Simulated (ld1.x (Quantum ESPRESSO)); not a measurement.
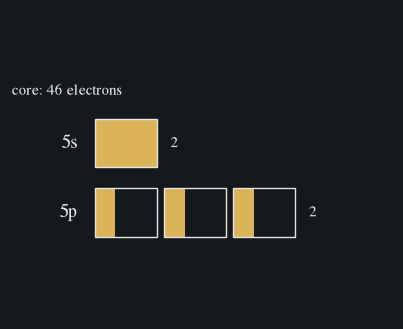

The valence shells of the reference configuration: a box for each of the 2l + 1 orbitals, shaded by the share of the shell that is filled, with the electron count at the right.

## Pseudopotential generation for Sn (part 1 of 2)

Tin (Sn, Z = 50), core [Kr] 4d10, reference valence 5s2 5p2, valence charge 4. Computed at this level: RRKJ potential, PBE, scalar-relativistic, made with ld1.x (Quantum ESPRESSO) 7.5.

## The input
```
 &input
   title='Sn', zed=50., rel=1, dft='PBE', iswitch=3,
   config='[Kr] 4d10 5s2 5p2 5d-2',
   nld=3, rlderiv=2.40, eminld=-3.0, emaxld=5.0, deld=0.02
 /
 &inputp
   pseudotype=2, tm=.false., lloc=0,
   nlcc=.true., new_core_ps=.true., rcore=0.75,
   file_pseudopw='Sn.UPF', file_wfcaegen='ae.wfc', file_wfcncgen='nc.wfc', file_beta='beta', file_chi='chi'
 /
3
5P  2  1   2.00   0.00  2.10  2.10  0.0
5D  3  2  -2.00   0.30  2.20  2.20  0.0
5S  1  0   2.00   0.00  1.60  1.60  0.0
 &test
   configts(1)='5s2 5p2'
 /
```

## Input of the test run
```
 &input
   title='Sn', zed=50., rel=1, dft='PBE', iswitch=2,
   config='[Kr] 4d10 5s2 5p2 5d-2'
 /
 &test
   file_pseudo='Sn.UPF', nconf=8,
   configts(1)='5s2 5p2',
   configts(2)='5s2 5p1',
   configts(3)='5s2 5p0',
   configts(4)='5s1 5p0',
   configts(5)='5s2 5p2.3',
   configts(6)='5s1 5p3',
   configts(7)='5s1 5p2',
   configts(8)='5s2 5p1.5'
 /
```

Hardware: 1 CPU thread, shared host.

Launched with:
```bash
ld1.x < Sn.in > Sn.out
```

## The program's output
```
     Program LD1 v.7.5
     --------------------------- All-electron run ----------------------------

     Sn
     scalar relativistic calculation

     atomic number is 50.00
     dft =PBE   lsd =0 sic =0 latt =0  beta=0.20 tr2=1.0E-14
     Exchange-correlation= PBE
                           (   1   4   3   4   0   0   0)
     mesh =1243 r(mesh) = 100.78374 a.u. xmin = -7.00 dx = 0.01250
     1 Ry =  13.60569312 eV, c = 137.03599908

     n l     nl                  e(Ry)          e(Ha)          e(eV)
     1 0     1S 1( 2.00)     -2132.5094     -1066.2547    -29014.2686
     2 0     2S 1( 2.00)      -321.9321      -160.9660     -4380.1088
     2 1     2P 1( 6.00)      -288.9932      -144.4966     -3931.9523
     3 0     3S 1( 2.00)       -62.1247       -31.0624      -845.2497
     3 1     3P 1( 6.00)       -51.3616       -25.6808      -698.8107
     4 0     4S 1( 2.00)        -9.8437        -4.9218      -133.9301
     4 1     4P 1( 6.00)        -6.5928        -3.2964       -89.7001
     3 2     3D 1(10.00)       -34.7961       -17.3980      -473.4246
     4 2     4D 1(10.00)        -1.8991        -0.9496       -25.8391
     5 0     5S 1( 2.00)        -0.7753        -0.3877       -10.5488
     5 1     5P 1( 2.00)        -0.2715        -0.1358        -3.6941

     final scf error:  8.2E-15 reached in  31 iterations

     Etot =  -12354.410875 Ry,   -6177.205437 Ha, -168090.323077 eV

     Ekin =   12899.149735 Ry,    6449.574868 Ha,  175501.872843 eV
     Encl =  -29875.374000 Ry,  -14937.687000 Ha, -406475.170578 eV
     Eh   =    4951.344976 Ry,    2475.672488 Ha,   67366.480290 eV
     Exc  =    -329.531586 Ry,    -164.765793 Ha,   -4483.505633 eV

     normalization and overlap integrals

     s(1S/1S) =  1.000000  <r> =   0.0291  <r2> =    0.0011  r(max) =   0.0188
     s(2S/2S) =  1.000000  <r> =   0.1255  <r2> =    0.0186  r(max) =   0.1054
     s(2P/2P) =  1.000000  <r> =   0.1096  <r2> =    0.0147  r(max) =   0.0853
     s(3S/3S) =  1.000000  <r> =   0.3393  <r2> =    0.1317  r(max) =   0.3090
     s(3P/3P) =  1.000000  <r> =   0.3377  <r2> =    0.1323  r(max) =   0.3013
     s(4S/4S) =  1.000000  <r> =   0.8186  <r2> =    0.7582  r(max) =   0.7412
     s(4P/4P) =  1.000000  <r> =   0.8859  <r2> =    0.8969  r(max) =   0.7890
     s(3D/3D) =  1.000000  <r> =   0.3146  <r2> =    0.1175  r(max) =   0.2498
     s(4D/4D) =  1.000000  <r> =   1.0991  <r2> =    1.4383  r(max) =   0.8829
     s(5S/5S) =  1.000000  <r> =   2.3966  <r2> =    6.5684  r(max) =   2.0147
     s(5P/5P) =  1.000000  <r> =   3.2510  <r2> =   12.4120  r(max) =   2.5548

     ------------------------ End of All-electron run ------------------------

     --------------------- Generating NC pseudopotential ---------------------

      Generating local pot.: lloc=0, matching radius rcloc =   1.6000

      Computing core charge for nlcc:

       r > 0.75 : true rho core
      Core charge pseudized with two Bessel functions
      Integrated core pseudo-charge :  20.76

      Wfc   5P  rcut= 2.092  Estimated cut-off energy=       38.99 Ry
      This function has    0 nodes for 0 < r <    2.092

      Wfc   5D  rcut= 2.199  Estimated cut-off energy=       45.28 Ry
      This function has    0 nodes for 0 < r <    2.199

     ------------------- End of pseudopotential generation -------------------

     --------------------------- All-electron run ----------------------------

     Sn
     scalar relativistic calculation

     atomic number is 50.00
     dft =PBE   lsd =0 sic =0 latt =0  beta=0.20 tr2=1.0E-14
     Exchange-correlation= PBE
                           (   1   4   3   4   0   0   0)
     mesh =1243 r(mesh) = 100.78374 a.u. xmin = -7.00 dx = 0.01250
     1 Ry =  13.60569312 eV, c = 137.03599908

     n l     nl                  e(Ry)          e(Ha)          e(eV)
     1 0     1S 1( 2.00)     -2132.5094     -1066.2547    -29014.2686
     2 0     2S 1( 2.00)      -321.9321      -160.9660     -4380.1088
     2 1     2P 1( 6.00)      -288.9932      -144.4966     -3931.9523
     3 0     3S 1( 2.00)       -62.1247       -31.0624      -845.2497
     3 1     3P 1( 6.00)       -51.3616       -25.6808      -698.8107
     4 0     4S 1( 2.00)        -9.8437        -4.9218      -133.9301
     4 1     4P 1( 6.00)        -6.5928        -3.2964       -89.7001
     3 2     3D 1(10.00)       -34.7961       -17.3980      -473.4246
     4 2     4D 1(10.00)        -1.8991        -0.9496       -25.8391
     5 0     5S 1( 2.00)        -0.7753        -0.3877       -10.5488
     5 1     5P 1( 2.00)        -0.2715        -0.1358        -3.6941

     final scf error:  8.2E-15 reached in  31 iterations

     Etot =  -12354.410875 Ry,   -6177.205437 Ha, -168090.323077 eV

     Ekin =   12899.149735 Ry,    6449.574868 Ha,  175501.872843 eV
     Encl =  -29875.374000 Ry,  -14937.687000 Ha, -406475.170578 eV
     Eh   =    4951.344976 Ry,    2475.672488 Ha,   67366.480290 eV
     Exc  =    -329.531586 Ry,    -164.765793 Ha,   -4483.505633 eV

     normalization and overlap integrals

     s(1S/1S) =  1.000000  <r> =   0.0291  <r2> =    0.0011  r(max) =   0.0188
     s(2S/2S) =  1.000000  <r> =   0.1255  <r2> =    0.0186  r(max) =   0.1054
     s(2P/2P) =  1.000000  <r> =   0.1096  <r2> =    0.0147  r(max) =   0.0853
     s(3S/3S) =  1.000000  <r> =   0.3393  <r2> =    0.1317  r(max) =   0.3090
     s(3P/3P) =  1.000000  <r> =   0.3377  <r2> =    0.1323  r(max) =   0.3013
     s(4S/4S) =  1.000000  <r> =   0.8186  <r2> =    0.7582  r(max) =   0.7412
     s(4P/4P) =  1.000000  <r> =   0.8859  <r2> =    0.8969  r(max) =   0.7890
     s(3D/3D) =  1.000000  <r> =   0.3146  <r2> =    0.1175  r(max) =   0.2498
     s(4D/4D) =  1.000000  <r> =   1.0991  <r2> =    1.4383  r(max) =   0.8829
     s(5S/5S) =  1.000000  <r> =   2.3966  <r2> =    6.5684  r(max) =   2.0147
     s(5P/5P) =  1.000000  <r> =   3.2510  <r2> =   12.4120  r(max) =   2.5548

     ------------------------ End of All-electron run ------------------------

     Computing logarithmic derivative in   2.38511
     Computing logarithmic derivative in   2.38511
     Computing the partial wave expansion
       no projector for channel:   0
     R is outside the sphere for l=    1 j= 0.00
     R is outside the sphere for l=    2 j= 0.00

     ---------------------- Testing the pseudopotential ----------------------

     Sn
     scalar relativistic calculation

     atomic number is 50.00   valence charge is  4.00
     dft =PBE   lsd =0 sic =0 latt =0  beta=0.20 tr2=1.0E-14
     mesh =1243 r(mesh) = 100.78374 xmin = -7.00 dx = 0.01250

     n l     nl             e AE (Ry)        e PS (Ry)    De AE-PS (Ry)
     1 0     5S   1( 2.00)       -0.77532       -0.77532       -0.00000
     2 1     5P   1( 2.00)       -0.27151       -0.27151        0.00000

     eps = 8.0E-15  iter = 12

     Etot =  -12354.410875 Ry,   -6177.205437 Ha, -168090.323077 eV
     Etotps =   -48.338430 Ry,     -24.169215 Ha,    -657.677850 eV

     Ekin =       2.125935 Ry,       1.062967 Ha,      28.924819 eV
     Encl =     -11.744860 Ry,      -5.872430 Ha,    -159.796957 eV
     Ehrt =       5.145350 Ry,       2.572675 Ha,      70.006059 eV
     Ecxc =     -43.959457 Ry,     -21.979729 Ha,    -598.098888 eV
     (Ecc =     -41.435891 Ry,     -20.717946 Ha,    -563.764020 eV)
     Epseu=       0.094601 Ry,       0.047301 Ha,       1.287118 eV

     ---------------------- End of pseudopotential test ----------------------
```

## Output of the test run (extracts)
```
     ---------------------- Testing the pseudopotential ----------------------

     Sn
     scalar relativistic calculation

     atomic number is 50.00   valence charge is  4.00
     dft =PBE   lsd =0 sic =0 latt =0  beta=0.20 tr2=1.0E-14
     mesh =1243 r(mesh) = 100.78374 xmin = -7.00 dx = 0.01250

     n l     nl             e AE (Ry)        e PS (Ry)    De AE-PS (Ry)
     1 0     5S   1( 2.00)       -0.77532       -0.77532       -0.00000
     2 1     5P   1( 2.00)       -0.27151       -0.27151        0.00000

     eps = 2.4E-15  iter =  9

     Etot =  -12354.410875 Ry,   -6177.205437 Ha, -168090.323077 eV
     Etotps =   -48.338429 Ry,     -24.169215 Ha,    -657.677837 eV

     Ekin =       2.125936 Ry,       1.062968 Ha,      28.924829 eV
     Encl =     -11.744859 Ry,      -5.872430 Ha,    -159.796953 eV
     Ehrt =       5.145350 Ry,       2.572675 Ha,      70.006055 eV
     Ecxc =     -43.959457 Ry,     -21.979729 Ha,    -598.098886 eV
     (Ecc =     -41.435891 Ry,     -20.717946 Ha,    -563.764020 eV)
     Epseu=       0.094601 Ry,       0.047301 Ha,       1.287118 eV

     ---------------------- End of pseudopotential test ----------------------

     ---------------------- Testing the pseudopotential ----------------------

     Sn
     scalar relativistic calculation

     atomic number is 50.00   valence charge is  4.00
     dft =PBE   lsd =0 sic =0 latt =0  beta=0.20 tr2=1.0E-14
     mesh =1243 r(mesh) = 100.78374 xmin = -7.00 dx = 0.01250

     n l     nl             e AE (Ry)        e PS (Ry)    De AE-PS (Ry)
     1 0     5S   1( 2.00)       -1.30909       -1.31126        0.00217
     2 1     5P   1( 1.00)       -0.75374       -0.75515        0.00141

     eps = 8.7E-15  iter =  9

     Etot =  -12353.905608 Ry,   -6176.952804 Ha, -168083.448573 eV
     Etotps =   -47.832555 Ry,     -23.916277 Ha,    -650.795060 eV
     dEtot_ae =       0.505267 Ry
     dEtot_ps =       0.505875 Ry,   Delta E=      -0.000608 Ry

     Ekin =       1.784491 Ry,       0.892245 Ha,      24.279236 eV
     Encl =      -9.364064 Ry,      -4.682032 Ha,    -127.404575 eV
     Ehrt =       3.241219 Ry,       1.620610 Ha,      44.099034 eV
     Ecxc =     -43.553999 Ry,     -21.777000 Ha,    -592.582346 eV
     (Ecc =     -41.435891 Ry,     -20.717946 Ha,    -563.764020 eV)
     Epseu=       0.059798 Ry,       0.029899 Ha,       0.813591 eV

     ---------------------- End of pseudopotential test ----------------------

     ---------------------- Testing the pseudopotential ----------------------

     Sn
     scalar relativistic calculation

     atomic number is 50.00   valence charge is  4.00
     dft =PBE   lsd =0 sic =0 latt =0  beta=0.20 tr2=1.0E-14
     mesh =1243 r(mesh) = 100.78374 xmin = -7.00 dx = 0.01250

     n l     nl             e AE (Ry)        e PS (Ry)    De AE-PS (Ry)
     1 0     5S   1( 2.00)       -1.91763       -1.92657        0.00894  !
     2 1     5P   1( 0.00)       -1.30765       -1.31410        0.00645  !

     eps = 3.3E-15  iter =  7

     Etot =  -12352.880119 Ry,   -6176.440059 Ha, -168069.496083 eV
     Etotps =   -46.803273 Ry,     -23.401636 Ha,    -636.790963 eV
     dEtot_ae =       1.530756 Ry
     dEtot_ps =       1.535157 Ry,   Delta E=      -0.004401 Ry

     Ekin =       1.204662 Ry,       0.602331 Ha,      16.390263 eV
     Encl =      -6.565325 Ry,      -3.282662 Ha,     -89.325794 eV
     Ehrt =       1.625960 Ry,       0.812980 Ha,      22.122307 eV
     Ecxc =     -43.068569 Ry,     -21.534285 Ha,    -585.977739 eV
     (Ecc =     -41.435891 Ry,     -20.717946 Ha,    -563.764020 eV)

     ---------------------- End of pseudopotential test ----------------------

     ---------------------- Testing the pseudopotential ----------------------

     Sn
     scalar relativistic calculation

     atomic number is 50.00   valence charge is  4.00
     dft =PBE   lsd =0 sic =0 latt =0  beta=0.20 tr2=1.0E-14
     mesh =1243 r(mesh) = 100.78374 xmin = -7.00 dx = 0.01250

     n l     nl             e AE (Ry)        e PS (Ry)    De AE-PS (Ry)
     1 0     5S   1( 1.00)       -2.64311       -2.67402        0.03091  !
     2 1     5P   1( 0.00)       -1.96962       -1.99030        0.02068  !

     eps = 2.1E-17  iter =  7

     Etot =  -12350.603760 Ry,   -6175.301880 Ha, -168038.524645 eV
     Etotps =   -44.507664 Ry,     -22.253832 Ha,    -605.557615 eV
     dEtot_ae =       3.807115 Ry
     dEtot_ps =       3.830766 Ry,   Delta E=      -0.023651 Ry

     Ekin =       0.669129 Ry,       0.334564 Ha,       9.103962 eV
     Encl =      -3.307012 Ry,      -1.653506 Ha,     -44.994195 eV
     Ehrt =       0.427284 Ry,       0.213642 Ha,       5.813498 eV
     Ecxc =     -42.297064 Ry,     -21.148532 Ha,    -575.480879 eV
     (Ecc =     -41.435891 Ry,     -20.717946 Ha,    -563.764020 eV)

     ---------------------- End of pseudopotential test ----------------------

     ---------------------- Testing the pseudopotential ----------------------

     Sn
     scalar relativistic calculation

     atomic number is 50.00   valence charge is  4.00
     dft =PBE   lsd =0 sic =0 latt =0  beta=0.20 tr2=1.0E-14
     mesh =1243 r(mesh) = 100.78374 xmin = -7.00 dx = 0.01250

     n l     nl             e AE (Ry)        e PS (Ry)    De AE-PS (Ry)
     1 0     5S   1( 2.00)       -0.63645       -0.63633       -0.00012
     2 1     5P   1( 2.30)       -0.14657       -0.14652       -0.00005

     eps = 8.0E-15  iter = 15

     Etot =  -12354.473285 Ry,   -6177.236643 Ha, -168091.172217 eV
     Etotps =   -48.400845 Ry,     -24.200423 Ha,    -658.527050 eV
     dEtot_ae =      -0.062411 Ry
     dEtot_ps =      -0.062416 Ry,   Delta E=       0.000005 Ry

     Ekin =       2.180427 Ry,       1.090214 Ha,      29.666222 eV
     Encl =     -12.345472 Ry,      -6.172736 Ha,    -167.968701 eV
     Ehrt =       5.722142 Ry,       2.861071 Ha,      77.853707 eV
     Ecxc =     -44.058066 Ry,     -22.029033 Ha,    -599.440525 eV
     (Ecc =     -41.435891 Ry,     -20.717946 Ha,    -563.764020 eV)
     Epseu=       0.100123 Ry,       0.050062 Ha,       1.362247 eV

     ---------------------- End of pseudopotential test ----------------------
```

(Continued in part 2.) Outcome of the run: generated, with a ghost state.

Cost: the run behind this took 1.7 s on one thread (processor not recorded).
